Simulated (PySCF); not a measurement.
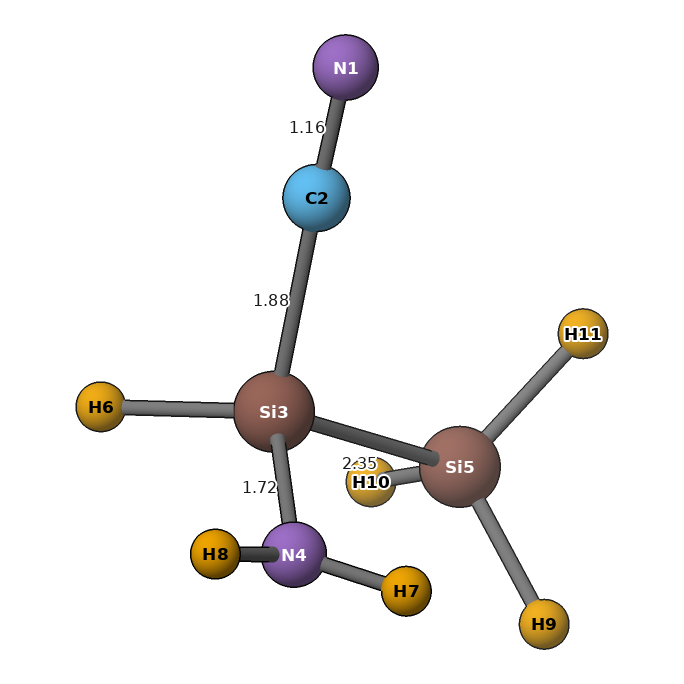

The numbers beside the sticks are distances in Å. Sticks don't show bond order. Computed geometry: PBE0-D3(BJ)/def2-SVP optimisation. No frequency run is at hand to confirm it as a minimum.

Which of the marked bonds are single, double, triple or aromatic?

Answer. N1–C2 triple; C2–Si3 single; Si3–N4 single; Si3–Si5 single.

Give the structure as SMILES.

Answer. N#C[Si@H](N)[SiH3]

Timing: the PBE0-D3(BJ)/def2-SVP geometry optimisation behind this (11 atoms in its input) took 20 s (wall time) on one thread (processor not recorded).
